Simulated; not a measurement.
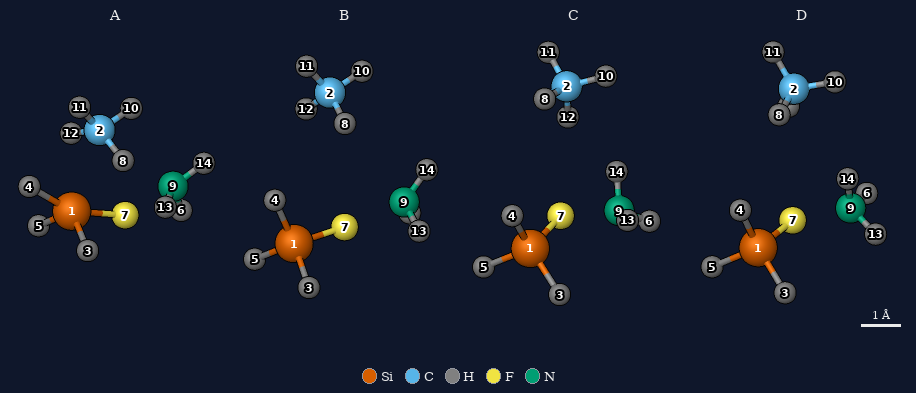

4 geometries from one relaxation of CH$_{10}$FNSi (started from a transition state, displaced along its imaginary mode), in shuffled order. The picture is a ball-and-stick view, seen at a tilt.

Level of theory: RKS PBE0-D4/def2-TZVP. Set-up: force threshold 0.005 eV/Å; at most 200 steps.

> Order the frames from highest to lowest energy.

A, B, D, C. They are steps 0, 8, 30, 83, at +49.3 kcal/mol, +2.34 kcal/mol, +0.35 kcal/mol relative to the last. H8 moves most after the best rigid fit: 1.89 Å. Largest moves by element: H 1.89 Å, C 1.16 Å, Si 0.97 Å, N 0.71 Å, F 0.60 Å. Among the contacts that change: Si1–C2 2.237 → 4.310 Å, Si1–H8 2.017 → 4.030 Å, Si1–H12 2.106 → 3.583 Å, Si1–N9 3.058 → 2.785 Å. Bond angles that change, for instance: H4–Si1–F7 158.5° → 112.3°, H8–C2–H12 130.1° → 109.5°, H3–Si1–H4 96.6° → 113.7°. The energy falls by 49.3 kcal/mol in 69 accepted moves (83 points after the start). Largest force component: 2.3 eV/Å at the start, 0.0036 eV/Å at the end. The line search rejected the trial steps at points 20, 21, 26, 31, 32, 37, 40, 41 and more of the run, counted from 0.

Timing: the PBE0-D4/def2-TZVP run behind this (14 atoms in its input) took 2 min (wall time) on 8 threads of Intel Xeon Platinum 8375C. The command was `dft run in.yaml --threads 8 --pin off --events-out ev --progress --plain --max-ram 19148MiB`. The host was shared, and the program was a development build.
